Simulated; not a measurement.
The system is Cu(111).

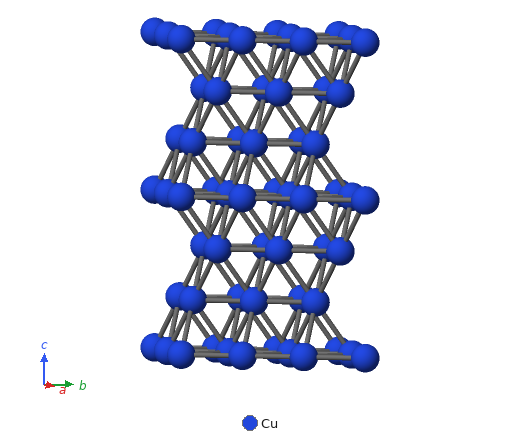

The structure (copper blue). 2×3×1 cells are drawn. Some periodic images of atoms are drawn too.

The cell holds 7 atoms: 7 Cu. Cell: a = 2.553 Å, b = 2.553 Å, c = 30.505 Å, α = 90.0°, β = 90.0°, γ = 60.0°. Vacuum lies along c.

```xyz
7
Lattice="2.5527 0.0000 0.0000 1.2763 2.2107 0.0000 0.0000 0.0000 30.5054" Properties=species:S:1:pos:R:3
Cu    0.0000    0.0000    9.0000
Cu    1.2763    0.7369   11.0842
Cu    2.5527    1.4738   13.1685
Cu    0.0000    0.0000   15.2527
Cu    1.2763    0.7369   17.3369
Cu    2.5527    1.4738   19.4212
Cu    0.0000    0.0000   21.5054
```

Method: plane-wave DFT, PBE, built-in PAW. Run with metal Cu, face 111, setting PBE, built-in PAW (420 eV).

Running mean over 2.084 Å of the planar mean; the ramp of the sawtooth is left out.

Q: Give the electron's electrostatic potential energy less the Fermi level against z at this level of theory.

In the vacuum the potential turns flat, and its height over the Fermi level, 4.82 eV, is the work function of the face beside that plateau.

The electron's electrostatic potential energy less the Fermi level by z:

```
z (Å)  electron's electrostatic potential energy less the Fermi level (eV)
  5.0                                                                 4.81
  7.5                                                                 2.05
 10.0                                                                -8.78
 12.5                                                                -8.83
 15.0                                                                -8.85
 17.5                                                                -8.83
 20.0                                                                -8.83
 22.5                                                                -2.78
 25.0                                                                 4.80
```

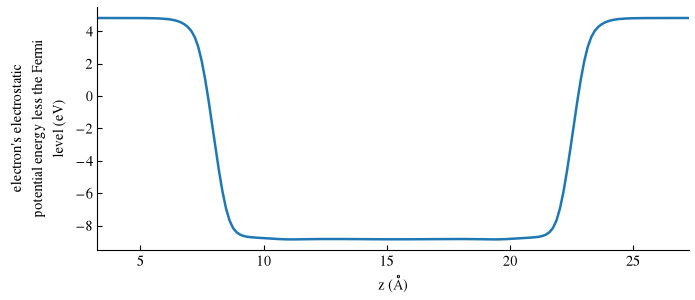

Electron's electrostatic potential energy less the Fermi level against z.

Wall times in the study that this comes from, which may hold more runs than are used here (Cu, 7 atoms, k-mesh 18×18×1), all on 4 threads of Arm Neoverse N1, shared host:

| run | level | cutoff | wall time |
| --- | --- | --- | --- |
| SCF | PBE | 420 eV | 49 s |
| SCF | LDA | 420 eV | 52 s |
| SCF | PBEsol | 420 eV | 54 s |
| SCF | RPBE | 420 eV | 51 s |
| SCF | r2SCAN | 500 eV | 2.5 min |
| SCF | PBE | 1350 eV | 4.4 min |
| SCF | PBE | 1251.7 eV | 3.2 min |
| SCF | LDA | 1251.7 eV | 2.9 min |
| relaxation of atoms | PBE | 420 eV | 1.7 min |

[Logs are printed without paths, hosts, clocks, repeated set-up lines and the standing remarks that a program may print on its own settings, such as how far it seeks lower states.]

[Hosts, paths, dates, database ids (printed as entryN), source tags and the programs' standing remarks are cut or masked in the printed files.]

[Maps of the electrostatic potential energy from the program leave out the sawtooth potential of an applied field or a dipole correction, so their vacuum need not be flat; planar profiles and work functions include it.]
